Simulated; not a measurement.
# 5-layer 1T-MgBr2 (AA) in a perpendicular field

Aim: how the 5-layer 1T-MgBr2 (AA) screens a field along its normal, and what the field does to its bands. A positive field points along +c.

Program: an electronic-structure code. Level of theory: plane-wave DFT, PBE-D3(BJ), built-in PAW. Results are calculated unless marked as measured.

### 1. Set-up

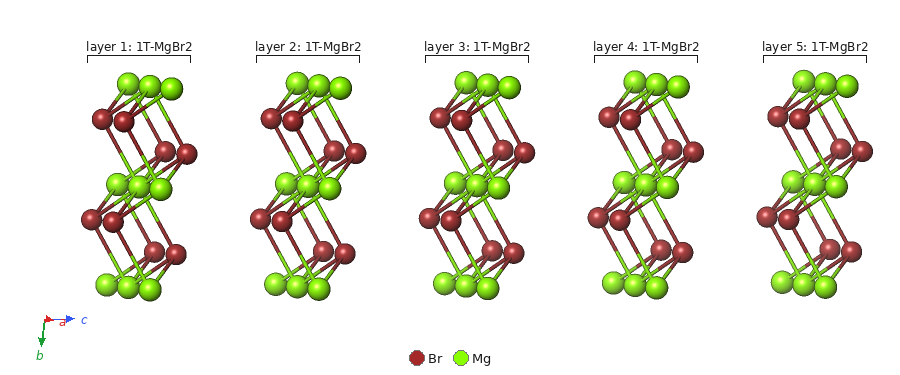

Start, viewed from the side, with the c axis across the page; bromine red, magnesium green. 2×2×1 cells are drawn. Some periodic images of atoms are drawn too.

The cell holds 15 atoms: 10 Br and 5 Mg. Its edges and angles: a = 3.880 Å, b = 3.880 Å, c = 81.381 Å, α = 90.0°, β = 90.0°, γ = 120.0°. Regions: layer 1: 1T-MgBr2, 3 atoms (2 Br and 1 Mg); layer 2: 1T-MgBr2, 3 atoms (2 Br and 1 Mg); layer 3: 1T-MgBr2, 3 atoms (2 Br and 1 Mg); layer 4: 1T-MgBr2, 3 atoms (2 Br and 1 Mg); layer 5: 1T-MgBr2, 3 atoms (2 Br and 1 Mg). Vacuum lies along c.

### 2. Relaxation

The starting cell is a guess, so the in-plane lattice and the atoms are relaxed first, with the slab cut off from its images along the normal.

The input, input.yaml:

```yaml
crystal:
  lattice:
    - [3.88, 0.0, 0.0]
    - [-1.94, 3.3601785667, 0.0]
    - [0.0, 0.0, 81.3810618124]
  atoms:
    - { symbol: Br, position: [0.6666666667, 0.3333333333, 0.3452891788] }
    - { symbol: Mg, position: [0.0, 0.0, 0.3605028679] }
    - { symbol: Br, position: [0.3333333333, 0.6666666667, 0.3757165572] }
    - { symbol: Br, position: [0.6666666667, 0.3333333333, 0.4150377448] }
    - { symbol: Mg, position: [0.0, 0.0, 0.430251434] }
    - { symbol: Br, position: [0.3333333333, 0.6666666667, 0.4454651232] }
    - { symbol: Br, position: [0.6666666667, 0.3333333333, 0.4847863108] }
    - { symbol: Mg, position: [0.0, 0.0, 0.5] }
    - { symbol: Br, position: [0.3333333333, 0.6666666667, 0.5152136892] }
    - { symbol: Br, position: [0.6666666667, 0.3333333333, 0.5545348768] }
    - { symbol: Mg, position: [0.0, 0.0, 0.569748566] }
    - { symbol: Br, position: [0.3333333333, 0.6666666667, 0.5849622552] }
    - { symbol: Br, position: [0.6666666667, 0.3333333333, 0.6242834428] }
    - { symbol: Mg, position: [0.0, 0.0, 0.6394971321] }
    - { symbol: Br, position: [0.3333333333, 0.6666666667, 0.6547108212] }
  periodic: [true, true, false]
kpoints:
  mp_grid: { grid: [12, 12, 1] }
hamiltonian:
  xc: pbe
  dispersion: d3bj
scf:
  occupations: { method: fermi_dirac, width: 0.05 }
  convergence: { dr2_threshold: 1.0e-09 }
relax:
  f_tol: 0.004
  max_steps: 90
  cell: {}
output:
  write_potential: true
  write_density: true
  volumetric_format: npy
```

Command:

```console
dft run input.yaml --threads 4 --pin off --max-ram 16384MiB --backend cpu --events-out ev --progress --plain --runs-dir out
```

Numbers of over 12 decimals in the logs are rounded to 6 here.

The log of the run:

```text
Warning: relax.cell: scf.convergence.dr2_threshold = 1e-9 eV is looser than the 1.21191838368e-10 eV advised for a relaxation that steers and ends on the stress (1e-10 eV for each atom of the cell: 15, times the square of relax.cell.stress_2d_tol = 0.05 N/m over 35.2 Å (the atoms' height at the walk's start and 5 Å past either face), 1.421e-2 GPa, over a crystal's default 0.05). What an SCF threshold leaves in a stress goes as its square root, and in the free energy as the threshold itself, and one threshold admits the most on a small cell: [figures from the program's tests cut] Set scf.convergence.dr2_threshold to 1.21191838368e-10 eV or tighter. [rest of the remark cut]
Engine: dft, aarch64-unknown-linux-gnu
Pseudopotentials: kind: paw
Pseudopotential: Br, paw, valence charge 7, recommended cutoff 420 eV (normal), Br.paw
Pseudopotential: Mg, paw, valence charge 10, recommended cutoff 420 eV (normal), Mg.paw
Functional definition: PBE
  parameter kappa = 0.804
  parameter beta = 0.066725
  exchange = pbe_x(kappa = kappa, mu = beta*pi^2/3)
  correlation = pbe_c(beta = beta)
Crystal: 15 atoms, lattice volume = 1061.005 Å³
Basis set: ecut = 420 eV, 20947 PW (Γ), exchange–correlation on 54×54×1152 points (8 copies of the dense FFT grid, shifted against one another)
Bands: 75, of which v1, the nominal top of the filled ones, is band 60 counted from 1 (59 counted from 0)
Symmetry: 12 space group operations
Space group: P-3m1 (ITA 164), of the structure as read, at distance tolerance 1.0e-4 Å
k-points: 19 of 144
Non-local potential: Br, projectors of the file, l = 0: 2, l = 1: 2, l = 2: 2
Non-local potential: Mg, projectors of the file, l = 0: 3, l = 1: 2, l = 2: 1
PAW form: soft (Blöchl's): semilocal exchange-correlation on the pseudo side does not see the compensation charge
PAW one-centre angular grid: Br, 110 points (default); XC on 64 Gauss nodes
PAW one-centre angular grid: Mg, 110 points (default); XC on 64 Gauss nodes
Initial density: superposition of atomic densities (neutral atoms: chi_scale 0, normalization atom), corrected by the library's trained network
Initial wavefunctions: pseudopotential atomic-orbital guess
Functional: x = pbe(κ = 0.804, μ = 0.219515), c = pbe(β = 0.066725)
SCF iter   1: F=—  HF=-37474.807759 eV  |F-HF|=—  |Δ(HF+E_count)|=         —  Δρ=3.25e-4  dr2=2.34e-3  ethr=1.77e-3  ⟨swp⟩=18.7  Hψ=10854  notcnv=0  defer=26
preconditioner: auto → Resta (q_TF=auto, 1.897 Å⁻¹)  ε∞=1.7  [insulator: Δε(μ)=4.319 eV  Ē_g=11.841 eV  σ=0.050 eV  W_gap=1.00  n_scr=102 (ndim 8)  ℏωp=10.2 eV  f_vac=0.647  D(μ)=0.00/eV (n_scr^D=0)  ε∞_Penn≈1.7  vacuum switching on, ρ_ref=1.0e-2 e/Å³]
SCF iter   2: F=—  HF=-37474.813988 eV  |F-HF|=—  |Δ(HF+E_count)|=   6.23e-3  Δρ=1.88e-4  dr2=4.36e-4  ethr=1.95e-6  ⟨swp⟩=4.2  Hψ=4434  notcnv=0  defer=136
SCF iter   3: F=—  HF=-37474.814257 eV  |F-HF|=—  |Δ(HF+E_count)|=   2.70e-4  Δρ=8.36e-5  dr2=6.87e-5  ethr=3.64e-7  ⟨swp⟩=2.6  Hψ=2340  notcnv=0  defer=136
SCF iter   4: F=—  HF=-37474.814446 eV  |F-HF|=—  |Δ(HF+E_count)|=   1.88e-4  Δρ=2.18e-5  dr2=9.59e-6  ethr=5.73e-8  ⟨swp⟩=2.9  Hψ=2460  notcnv=0  defer=136
SCF iter   5: F=—  HF=-37474.814768 eV  |F-HF|=—  |Δ(HF+E_count)|=   3.22e-4  Δρ=7.01e-6  dr2=5.91e-7  ethr=7.99e-9  ⟨swp⟩=3.2  Hψ=2455  notcnv=0  defer=136
SCF iter   6: F=—  HF=-37474.814768 eV  |F-HF|=—  |Δ(HF+E_count)|=   8.25e-7  Δρ=2.05e-6  dr2=6.54e-8  ethr=4.93e-10  ⟨swp⟩=2.6  Hψ=2351  notcnv=0  defer=136
SCF iter   7: F=—  HF=-37474.814768 eV  |F-HF|=—  |Δ(HF+E_count)|=   1.01e-7  Δρ=4.29e-7  dr2=4.22e-9  ethr=5.45e-11  ⟨swp⟩=3.0  Hψ=2535  notcnv=0  defer=136
SCF iter   8: F=-37474.814769 eV  HF=-37474.814769 eV  |F-HF|=2.34e-9  |Δ(HF+E_count)|=   5.38e-9  Δρ=1.54e-7  dr2=3.37e-10  ethr=1.00e-12  ⟨swp⟩=11.0  Hψ=10477  notcnv=0
SCF 1 converged in 8 iterations: F = -37474.814769 eV  dr2 = 3.37e-10
  greatest PAW one-centre occupation: 1.000 electrons in one spin orbital (limit 2), on the Mg atom at site 10 (counted from 0), in its partial waves of l = 0
relax step   1: F+E_penalty+E_count = -37474.81476850 eV  Δ(F+E_penalty+E_count) = +0.000e0 eV  max|allowed force component| = 1.805e0 eV/Å  Δτ_max = 0.0000 Å  P = +15.990 N/m  Ω = 1061.005 Å³  fix = [c, alpha, beta]  reactions: c +0.000 N/m  (8 SCF iters, accepted)
Crystal: 15 atoms, lattice volume = 1066.225 Å³
Basis set: ecut = 420 eV, 21103 PW (Γ), exchange–correlation on 54×54×1152 points (8 copies of the dense FFT grid, shifted against one another)
Initial density: handed on by an earlier stage of this run
Initial wavefunctions: those handed on with the density
iter 1 solved again at ethr=2.40e-4 eV; its pass at ethr=3.10e-3 eV (dr2=2.88e-1 eV) is discarded
SCF iter   1: F=—  HF=-37476.706526 eV  |F-HF|=—  |Δ(HF+E_count)|=         —  Δρ=3.53e-3  dr2=2.55e-1  ethr=2.40e-4  ⟨swp⟩=4.9  Hψ=9434  notcnv=0  defer=4
preconditioner: auto → Resta (q_TF=auto, 1.896 Å⁻¹)  ε∞=1.8  [insulator: Δε(μ)=4.027 eV  Ē_g=11.506 eV  σ=0.050 eV  W_gap=1.00  n_scr=102 (ndim 8)  ℏωp=10.2 eV  f_vac=0.642  D(μ)=0.00/eV (n_scr^D=0)  ε∞_Penn≈1.8  vacuum switching on, ρ_ref=9.6e-3 e/Å³]
SCF iter   2: F=—  HF=-37476.641702 eV  |F-HF|=—  |Δ(HF+E_count)|=   6.48e-2  Δρ=1.57e-3  dr2=2.16e-2  ethr=2.12e-4  ⟨swp⟩=3.7  Hψ=2891  notcnv=0  defer=33
SCF iter   3: F=—  HF=-37476.639196 eV  |F-HF|=—  |Δ(HF+E_count)|=   2.51e-3  Δρ=6.04e-4  dr2=3.42e-3  ethr=1.80e-5  ⟨swp⟩=2.3  Hψ=2268  notcnv=0  defer=39
SCF iter   4: F=—  HF=-37476.639625 eV  |F-HF|=—  |Δ(HF+E_count)|=   4.29e-4  Δρ=9.20e-5  dr2=1.68e-4  ethr=2.85e-6  ⟨swp⟩=2.2  Hψ=2197  notcnv=0  defer=39
SCF iter   5: F=—  HF=-37476.639642 eV  |F-HF|=—  |Δ(HF+E_count)|=   1.67e-5  Δρ=3.90e-5  dr2=6.05e-5  ethr=1.40e-7  ⟨swp⟩=3.0  Hψ=2630  notcnv=0  defer=39
SCF iter   6: F=—  HF=-37476.639654 eV  |F-HF|=—  |Δ(HF+E_count)|=   1.25e-5  Δρ=1.32e-5  dr2=5.55e-6  ethr=5.05e-8  ⟨swp⟩=2.3  Hψ=1864  notcnv=0  defer=39
SCF iter   7: F=—  HF=-37476.639967 eV  |F-HF|=—  |Δ(HF+E_count)|=   3.13e-4  Δρ=2.96e-6  dr2=2.58e-7  ethr=4.63e-9  ⟨swp⟩=2.8  Hψ=2263  notcnv=0  defer=39
SCF iter   8: F=—  HF=-37476.639967 eV  |F-HF|=—  |Δ(HF+E_count)|=   5.58e-8  Δρ=1.02e-6  dr2=2.73e-8  ethr=2.15e-10  ⟨swp⟩=3.3  Hψ=2848  notcnv=0  defer=39
SCF iter   9: F=—  HF=-37476.639967 eV  |F-HF|=—  |Δ(HF+E_count)|=   6.23e-9  Δρ=2.88e-7  dr2=1.56e-9  ethr=2.28e-11  ⟨swp⟩=2.9  Hψ=2394  notcnv=0  defer=39
SCF iter  10: F=-37476.639967 eV  HF=-37476.639967 eV  |F-HF|=8.08e-10  |Δ(HF+E_count)|=   2.04e-9  Δρ=9.67e-8  dr2=1.50e-10  ethr=1.00e-12  ⟨swp⟩=10.4  Hψ=9865  notcnv=0
SCF 2 converged in 10 iterations: F = -37476.639967 eV  dr2 = 1.50e-10
[...]
relax step   7: F+E_penalty+E_count = -37476.95003297 eV  Δ(F+E_penalty+E_count) = -2.921e-2 eV  max|allowed force component| = 6.103e-2 eV/Å  Δτ_max = 0.1974 Å  P = +0.179 N/m  Ω = 1031.394 Å³  energy of the carried Pulay correction = +7.686e-4 eV  fix = [c, alpha, beta]  reactions: c +0.000 N/m  (10 SCF iters, accepted)
relax step   8: F+E_penalty+E_count = -37476.96602773 eV  Δ(F+E_penalty+E_count) = -1.599e-2 eV  max|allowed force component| = 2.381e-2 eV/Å  Δτ_max = 0.1932 Å  P = +0.123 N/m  Ω = 1030.803 Å³  energy of the carried Pulay correction = +7.841e-4 eV  fix = [c, alpha, beta]  reactions: c +0.000 N/m  (10 SCF iters, accepted)
relax step   9: F+E_penalty+E_count = -37476.96937011 eV  Δ(F+E_penalty+E_count) = -3.342e-3 eV  max|allowed force component| = 2.465e-2 eV/Å  Δτ_max = 0.1443 Å  P = +0.229 N/m  Ω = 1026.211 Å³  energy of the carried Pulay correction = +9.053e-4 eV  fix = [c, alpha, beta]  reactions: c +0.000 N/m  (9 SCF iters, accepted)
relax step  10: F+E_penalty+E_count = -37476.96971870 eV  Δ(F+E_penalty+E_count) = -3.486e-4 eV  max|allowed force component| = 1.392e-2 eV/Å  Δτ_max = 0.0384 Å  P = -0.017 N/m  Ω = 1029.327 Å³  energy of the carried Pulay correction = +8.230e-4 eV  fix = [c, alpha, beta]  reactions: c -0.000 N/m  (8 SCF iters, accepted)
relax step  11: F+E_penalty+E_count = -37476.96987821 eV  Δ(F+E_penalty+E_count) = -1.595e-4 eV  max|allowed force component| = 6.564e-4 eV/Å  Δτ_max = 0.0157 Å  P = +0.003 N/m  Ω = 1028.654 Å³  energy of the carried Pulay correction = +8.408e-4 eV  fix = [c, alpha, beta]  reactions: c +0.000 N/m  (7 SCF iters, accepted)
Initial wavefunctions: pseudopotential atomic-orbital guess (no wavefunctions were taken with the density)
iter 1 solved again at ethr=1.80e-6 eV; its pass at ethr=3.10e-3 eV (dr2=2.16e-3 eV) is discarded
SCF iter   1: F=—  HF=-37476.968683 eV  |F-HF|=—  |Δ(HF+E_count)|=         —  Δρ=1.01e-5  dr2=1.86e-7  ethr=1.80e-6  ⟨swp⟩=5.6  Hψ=15024  notcnv=0  defer=3
eigensolver tolerance schedule: the retry pair's looser diagonalisation over-reported the residual by 11596.78 of it (diagonalisation noise at an unbounded share of the residual, at the tolerance the schedule requests for it); recorded, not acted on — ethr = c·dr2/N_el stays at c = 1.0e-1
preconditioner: auto → Resta (q_TF=auto, 1.907 Å⁻¹)  ε∞=1.8  [insulator: Δε(μ)=4.506 eV  Ē_g=11.396 eV  σ=0.050 eV  W_gap=1.00  n_scr=78 (ndim 8)  ℏωp=10.4 eV  f_vac=0.611  D(μ)=0.00/eV (n_scr^D=0)  ε∞_Penn≈1.8  vacuum switching on, ρ_ref=9.4e-3 e/Å³]
SCF iter   2: F=—  HF=-37476.969020 eV  |F-HF|=—  |Δ(HF+E_count)|=   3.38e-4  Δρ=5.65e-6  dr2=6.93e-8  ethr=1.55e-10  ⟨swp⟩=5.8  Hψ=5575  notcnv=0
SCF iter   3: F=—  HF=-37476.969021 eV  |F-HF|=—  |Δ(HF+E_count)|=   1.66e-7  Δρ=2.39e-6  dr2=9.17e-9  ethr=5.77e-11  ⟨swp⟩=2.0  Hψ=2470  notcnv=0
SCF iter   4: F=-37476.969021 eV  HF=-37476.969021 eV  |F-HF|=2.26e-10  |Δ(HF+E_count)|=   4.62e-8  Δρ=3.02e-7  dr2=3.88e-10  ethr=1.00e-12  ⟨swp⟩=30.8  Hψ=13654  notcnv=0
SCF 12 converged in 4 iterations: F = -37476.969021 eV  dr2 = 3.88e-10
relax step  12: F+E_penalty+E_count = -37476.96902069 eV  Δ(F+E_penalty+E_count) = +8.575e-4 eV  max|allowed force component| = 7.160e-4 eV/Å  Δτ_max = 0.0000 Å  P = +0.006 N/m  Ω = 1028.654 Å³  fix = [c, alpha, beta]  reactions: c +0.000 N/m  stress off target by 6.17e-3 N/m on what of the cell is left free  SCF on the basis re-selected at this cell (its energy is not comparable with the rows above)  (4 SCF iters)
basis re-selected at this cell: Δ(F+E_penalty+E_count) = +8.575e-4 eV, ΔP = +0.004 N/m vs the last step (what re-selecting the basis moved, of the pressure what is left beyond the Pulay correction that the steps carried, after the strain that the cell walked since its last selection, with what the two solves' SCF thresholds leave and, on support functions, any second-order correction that the steps lacked; it is no m [...]
SCF converged after 4 iterations
Free energy (F): -37476.969021 eV
Harris-Foulkes:  -37476.969021 eV  (|F-HF|=2.26e-10)
Internal energy: -37476.969021 eV  (E = F + TS)
E sigma→0 (E₀):  -37476.969021 eV
Fermi energy:    -4.932613 eV
--- Per-component energies (eV) ---
  E_band       = -3198.904886
  E_kinetic    = 1721.625702
  E_local      = -1041022.532335  (includes V_loc(G=0)·N_el)
  E_nonlocal   = 1180.830578
  E_hartree    = 518205.678541
  E_xc         = -2794.880147
  E_vxc        = -1229.132182  (∫ρ·V_xc dr)
  E_paw        = -23930.980821  (= ΣΔE_a)
  E_vpaw       = -261.056068  (= ΣTr[D̂ρ^β])
  E_aug_tail   = -0.000033  (compensation charges beyond the density's cutoff)
  E_ewald      = 509167.004344
  E_disp       = -3.714851  (pairwise vdW)
  E_smearing   = -0.000000  (= −TS)
  E_closure    = 0.000000  (closes the sum)
  Σ components = -37476.969021   (vs F -37476.969021, Δ=0.00e0)
--- Forces (eV/Å), atoms counted from 1 ---
  atom   1  Br    -0.00000000    -0.00000000     0.00045173
  atom   2  Mg    -0.00000000     0.00000000    -0.00009733
  atom   3  Br     0.00000000     0.00000000    -0.00008831
  atom   4  Br    -0.00000000    -0.00000000    -0.00071602
  atom   5  Mg    -0.00000000     0.00000000     0.00012431
  atom   6  Br     0.00000000     0.00000000     0.00033390
  atom   7  Br     0.00000000    -0.00000000    -0.00051865
  atom   8  Mg    -0.00000000     0.00000000     0.00000000
  atom   9  Br     0.00000000     0.00000000     0.00051865
  atom  10  Br    -0.00000000    -0.00000000    -0.00033390
  atom  11  Mg     0.00000000    -0.00000000    -0.00012431
  atom  12  Br     0.00000000     0.00000000     0.00071602
  atom  13  Br    -0.00000000    -0.00000000     0.00008831
  atom  14  Mg     0.00000000     0.00000000     0.00009733
  atom  15  Br     0.00000000     0.00000000    -0.00045173
  max |Σ_I F_I| component: 1.85e-17 eV/Å
--- 2D stress c σ (N/m, compression-positive) ---
        0.006171       0.000000       0.000000
        0.000000       0.006171      -0.000000
        0.000000      -0.000000       0.000000
  P = ½ c Tr σ = 0.0062 N/m
--- Band table (eV; the first three rows and the last of 19) ---
  k-point 0: bands = [... 56 lower, -7.3289, -7.3217, -7.3217, -7.2742, -2.7566, -2.5852, -2.3171, -2.0062, ... 11 higher]
  k-point 1: bands = [... 56 lower, -7.3689, -7.3470, -7.3372, -7.2624, -2.4390, -2.2917, -2.0544, -1.7718 (-1.7718°), ... 11 higher]
  k-point 2: bands = [... 56 lower, -7.4316, -7.4114, -7.3958, -7.3198, -1.7529, -1.6659, -1.5173 (-1.5173°), -1.3337 (-1.3337°), ... 11 higher]
  k-point 18: bands = [... 56 lower, -7.8660, -7.8660, -7.7678, -7.7678, -1.3193, -1.1790, -0.9803, -0.7696, ... 11 higher]
  ° read free of the cell's end (the report's vacuum.weakly_bound_levels)
--- Relaxed structure (11 steps of the walk, 11 accepted, 1 SCFs on fresh bases) ---
  F+E_penalty+E_count = -37476.96902069 eV   max|allowed force component| = 7.160e-4 eV/Å   (the final SCF, on the basis selected at the relaxed cell)
  cell:  # Å, volume = 1028.6540 Å³
    - [3.820390, 0, 0]
    - [-1.910195, 3.308555, 0]
    - [0, 0, 81.3810618124]
  atoms:
    - { symbol: Br, position: [0.666667, 0.333333, 0.326902] }
    - { symbol: Mg, position: [0, 0, 0.345544] }
    - { symbol: Br, position: [0.333333, 0.666667, 0.364130] }
    - { symbol: Br, position: [0.666667, 0.333333, 0.404264] }
    - { symbol: Mg, position: [0, 0, 0.422835] }
    - { symbol: Br, position: [0.333333, 0.666667, 0.441404] }
    - { symbol: Br, position: [0.666667, 0.333333, 0.481432] }
    - { symbol: Mg, position: [0, 0, 0.500000] }
    - { symbol: Br, position: [0.333333, 0.666667, 0.518568] }
    - { symbol: Br, position: [0.666667, 0.333333, 0.558596] }
    - { symbol: Mg, position: [0, 0, 0.577165] }
    - { symbol: Br, position: [0.333333, 0.666667, 0.595736] }
    - { symbol: Br, position: [0.666667, 0.333333, 0.635870] }
    - { symbol: Mg, position: [0, 0, 0.654456] }
    - { symbol: Br, position: [0.333333, 0.666667, 0.673098] }
```

Elapsed: 5.1 min, on 4 threads of Arm Neoverse V1, shared host; peak memory 2.6 GiB; 20 min of CPU time.

The steps of the relaxation:

```
step  energy less that of the first step (eV)  largest force component (eV/Å)  volume (Å³)
   1                                   0.0000                          1.8053      1061.01
   2                                  -1.8252                          0.3664      1066.23
   3                                  -1.9322                          0.1763      1063.24
   4                                  -2.0080                          0.0734      1053.14
   5                                  -2.0677                          0.0670      1044.10
   6                                  -2.1061                          0.0384      1036.66
   7                                  -2.1353                          0.0610      1031.39
   8                                  -2.1513                          0.0238      1030.80
   9                                  -2.1546                          0.0246      1026.21
  10                                  -2.1550                          0.0139      1029.33
  11                                  -2.1551                          0.0007      1028.65
 12*                                  -2.1543                          0.0007      1028.65
```

Relaxation steps marked * repeat the geometry before them on a plane-wave basis chosen anew for their cell, so energy and pressure can jump there.

Forces are held to the 12 operations that the run works with; a distortion that breaks them can't arise in this run.

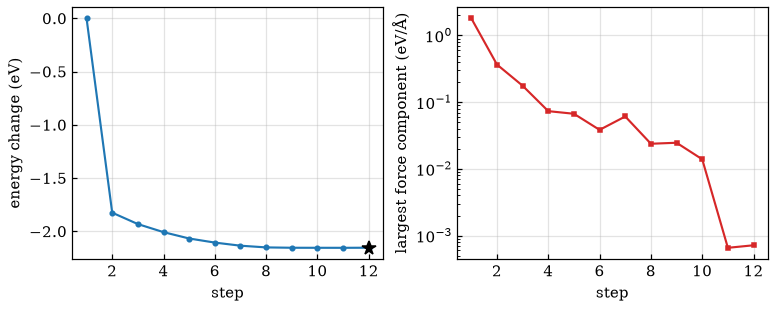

Energy and largest force along the relaxation. Stars mark steps on a basis chosen anew.

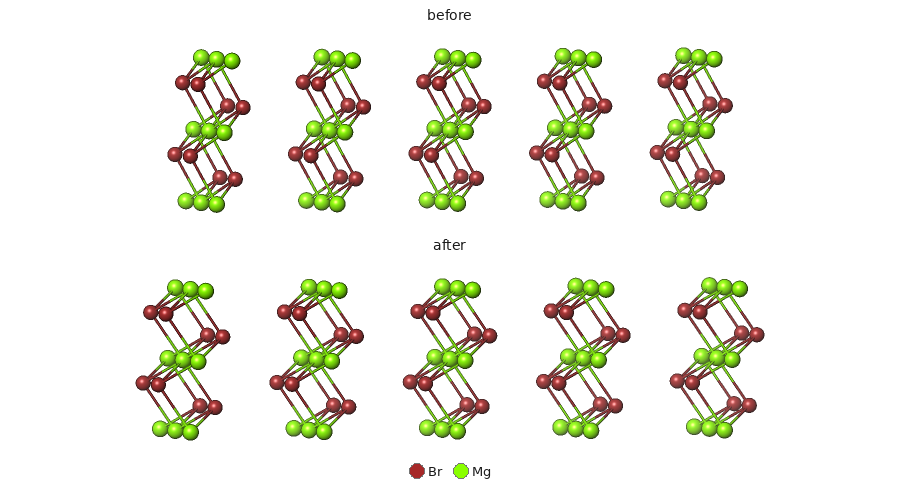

The structure before and after the relaxation, drawn at the same scale.

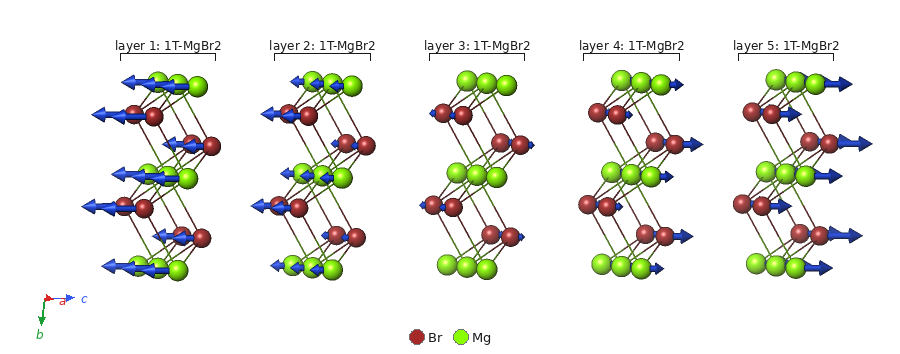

Displacements in the relaxation, scaled, measured against the changing cell; the longest in the cell stands for 1.50 Å. 2×2×1 cells are drawn. Some periodic images of atoms are drawn too.

```
cell as run  before  after  change
      a (Å)   3.880  3.820  -1.5 %
      b (Å)   3.880  3.820  -1.5 %
```

The atoms that moved most (Å, along periodic axes as changes of fractional coordinates times the final cell, across vacuum about the mean position):

```
atom     dx     dy      dz  length
Br15  0.000  0.000   1.496   1.496
 Br1  0.000  0.000  -1.496   1.496
Mg14  0.000  0.000   1.217   1.217
 Mg2  0.000  0.000  -1.217   1.217
Br13  0.000  0.000   0.943   0.943
 Br3  0.000  0.000  -0.943   0.943
Br12  0.000  0.000   0.877   0.877
 Br4  0.000  0.000  -0.877   0.877
```

Final coordinates:

```cif
data_structure
_symmetry_space_group_name_H-M 'P 1'
_symmetry_Int_Tables_number 1
_cell_length_a 3.8204
_cell_length_b 3.8204
_cell_length_c 81.3811
_cell_angle_alpha 90.000
_cell_angle_beta 90.000
_cell_angle_gamma 120.000
_cell_volume 1028.65
loop_
_atom_site_label
_atom_site_type_symbol
_atom_site_fract_x
_atom_site_fract_y
_atom_site_fract_z
_atom_site_occupancy
Br1 Br 0.66667 0.33333 0.32690 1
Mg2 Mg 0.00000 0.00000 0.34554 1
Br3 Br 0.33333 0.66667 0.36413 1
Br4 Br 0.66667 0.33333 0.40426 1
Mg5 Mg 0.00000 0.00000 0.42283 1
Br6 Br 0.33333 0.66667 0.44140 1
Br7 Br 0.66667 0.33333 0.48143 1
Mg8 Mg 0.00000 0.00000 0.50000 1
Br9 Br 0.33333 0.66667 0.51857 1
Br10 Br 0.66667 0.33333 0.55860 1
Mg11 Mg 0.00000 0.00000 0.57717 1
Br12 Br 0.33333 0.66667 0.59574 1
Br13 Br 0.66667 0.33333 0.63587 1
Mg14 Mg 0.00000 0.00000 0.65446 1
Br15 Br 0.33333 0.66667 0.67310 1
```

This step gave:

```yaml
gap_on_the_k_mesh: 4.506 eV
```

The lattice constant a goes from 3.880 to 3.820 Å.

[end of part 1 of 3]

[Logs are printed without paths, hosts, clocks, repeated set-up lines and the standing remarks that a program may print on its own settings, such as how far it seeks lower states.]

[Hosts, paths, dates, database ids (printed as entryN), source tags and the programs' standing remarks are cut or masked in the printed files.]

[Maps of the electrostatic potential energy from the program leave out the sawtooth potential of an applied field or a dipole correction, so their vacuum need not be flat; planar profiles and work functions include it.]
